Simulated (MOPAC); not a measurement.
# Optimise calculation of CH$_{2}$AlCl$_{2}$F

CH$_{2}$AlCl$_{2}$F, SMILES F[C]([AlH2])(Cl)Cl, computed with PM7-, closed shell, COSMO solvent ethanol (MOPAC 23.2.5).

The run did not end well. The geometry: force field.

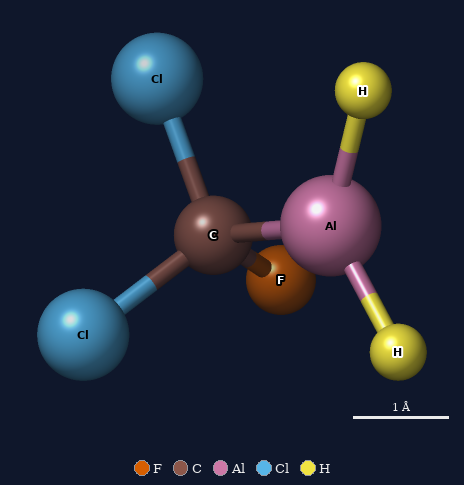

The structure (ball-and-stick view, seen at a tilt). Sticks mark near contacts.

## Input file (ch2alcl2f.mop)
```
CYCLES=30 EPS=24.9 BFGS PL ITRY=5 PM7- AUX(PRECISION=6) THREADS=1
PM7- optimise
F[C]([AlH2])(Cl)Cl
F     0.000000  0    0.000000  0    0.000000  0   0   0   0
C     1.375175  1    0.000000  0    0.000000  0   1   0   0
Al    1.959760  1  107.440770  1    0.000000  0   2   1   0
Cl    1.777653  1  110.741220  1  116.776540  1   2   1   3
Cl    1.776444  1  112.632130  1  122.777060  1   2   1   4
H     1.619309  1  121.002800  1  -62.443930  1   3   2   1
H     1.635963  1  117.417350  1  179.406430  1   3   6   2
```

Hardware: 1 thread of Intel Xeon (Granite Rapids), 96 GiB of memory available, shared host.

Command:
```bash
mopac ch2alcl2f.mop
```

## Log
```
MOPAC v23.2.5
PM7- CALCULATION RESULTS

 *  PM7        - The PM7 Hamiltonian to be used
 *  EPS=24.9   - USE COSMO IMPLICIT SOLVATION MODEL
 *  BFGS       - USE THE BFGS GEOMETRY OPTIMIZER
 *  THREADS=1  - MULTI-THREADING NOT USED
 *  CYCLES=    - DO A MAXIMUM OF 30 STEPS
 *  ITRY=      - DO A MAXIMUM OF     5 ITERATIONS FOR SCF
 *  AUX        - OUTPUT AUXILIARY INFORMATION
 *  PL         - MONITOR CONVERGENCE IN DENSITY MATRIX
CYCLES=30 EPS=24.9 BFGS PL ITRY=5 PM7- AUX(PRECISION=6) THREADS=1
 PM7- optimise
 F[C]([AlH2])(Cl)Cl
  ATOM    CHEMICAL      BOND LENGTH      BOND ANGLE     TWIST ANGLE
 NUMBER    SYMBOL       (ANGSTROMS)      (DEGREES)       (DEGREES)
   (I)                     NA:I           NB:NA:I       NC:NB:NA:I       NA    NB    NC
     1       F          0.00000000       0.0000000       0.0000000        0     0     0
     2       C          1.37517500  *    0.0000000       0.0000000        1     0     0
     3      Al          1.95976000  *  107.4407700  *    0.0000000        2     1     0
     4      Cl          1.77765300  *  110.7412200  *  116.7765400  *     2     1     3
     5      Cl          1.77644400  *  112.6321300  *  122.7770600  *     2     1     4
     6       H          1.61930900  *  121.0028000  *  -62.4439300  *     3     2     1
     7       H          1.63596300  *  117.4173500  *  179.4064300  *     3     6     2

          CARTESIAN COORDINATES

    NO.       ATOM           X           Y           Z

     1         F          0.0000      0.0000      0.0000
     2         C          1.3752      0.0000      0.0000
     3        Al          1.9626      1.8697      0.0000
     4        Cl          2.0047     -0.7490      1.4842
     5        Cl          2.0588     -0.8309     -1.4135
     6         H          1.6000      2.8578     -1.2305
     7         H          2.8471      2.4897      1.2286

           Empirical Formula: C H2 F Al Cl2  =     7 atoms

      MOLECULAR POINT GROUP   :   C1

      RHF CALCULATION, NO. OF DOUBLY OCCUPIED LEVELS = 15

          Geometry optimization using BFGS

 ALL CONVERGERS ARE NOW FORCED ON
 SHIFT=10, PULAY ON, CAMP-KING ON
 AND ITERATION COUNTER RESET

 ITERATION   1 PLS= 0.100E+01 0.000E+00 ENERGY     2401.419699 DELTAE 2301.4196989
 ITERATION   2 PLS= 0.144E+01 0.000E+00 ENERGY      165.254486 DELTAE-2236.1652127
 ITERATION   3 PLS= 0.183E+00 0.000E+00 ENERGY       82.550837 DELTAE  -82.7036494
 ITERATION   4 PLS= 0.133E+00 0.000E+00 ENERGY       20.170219 DELTAE  -62.3806174

          """""""""""""UNABLE TO ACHIEVE SELF-CONSISTENCE

          DELTAE=  -0.6238E+02     DELTAP=   0.3141E-01

 -------------------------------------------------------------------------------
 CYCLES=30 EPS=24.9 BFGS PL ITRY=5 PM7- AUX(PRECISION=6) THREADS=1
 PM7- optimise
 F[C]([AlH2])(Cl)Cl

     A FAILURE HAS OCCURRED, TREAT RESULTS WITH CAUTION!!
      ++++----**** FAILED TO ACHIEVE SCF. ****----++++

                              PM7- CALCULATION

 FOR SOME REASON THE SCF CALCULATION FAILED.

 THE RESULTS WOULD BE MEANINGLESS, SO WILL NOT BE PRINTED.
 TRY TO FIND THE REASON FOR THE FAILURE BY USING 'PL'.

 CHECK YOUR GEOMETRY AND ALSO TRY USING SHIFT OR PULAY.

 CLOSED-SHELL ORGANIC MOLECULES SHOULD HAVE GOOD SCF CONVERGENCE,
 CHECK THEIR TOTAL CHARGE WITH THE 'LEWIS' KEYWORD,
 AND CHECK THEIR PROTONATION WITH THE 'ADD-H' KEYWORD.

  ATOM    CHEMICAL      BOND LENGTH      BOND ANGLE     TWIST ANGLE
 NUMBER    SYMBOL       (ANGSTROMS)      (DEGREES)       (DEGREES)
   (I)                     NA:I           NB:NA:I       NC:NB:NA:I       NA    NB    NC
     1       F          0.00000000       0.0000000       0.0000000        0     0     0
     2       C          1.37517500  *    0.0000000       0.0000000        1     0     0
     3      Al          1.95976000  *  107.4407700  *    0.0000000        2     1     0
     4      Cl          1.77765300  *  110.7412200  *  116.7765400  *     2     1     3
     5      Cl          1.77644400  *  112.6321300  *  122.7770600  *     2     1     4
     6       H          1.61930900  *  121.0028000  *  -62.4439300  *     3     2     1
     7       H          1.63596300  *  117.4173500  *  179.4064300  *     3     6     2

          THE SCF CALCULATION FAILED.

          UNABLE TO ACHIEVE SELF-CONSISTENCE

 *                                                                            *
 *     Error and normal termination messages reported in this calculation     *
 *                                                                            *
 * THE SCF CALCULATION FAILED.                                                *
 * UNABLE TO ACHIEVE SELF-CONSISTENCE                                         *
 * JOB ENDED NORMALLY                                                         *
 *                                                                            *

 TOTAL JOB TIME:             0.01 SECONDS

 == MOPAC DONE ==
```

## What the run reported

```csv
quantity,value
outcome,not converged
basis functions,37
peak memory,0.11 GiB
```

Some settings of this run were drawn to be unusual or wrong. The run did not converge. Its last values are not results. Notes on the run: THE SCF CALCULATION FAILED; UNABLE TO ACHIEVE SELF-CONSISTENCE; A FAILURE HAS OCCURRED, TREAT RESULTS WITH CAUTION!!.
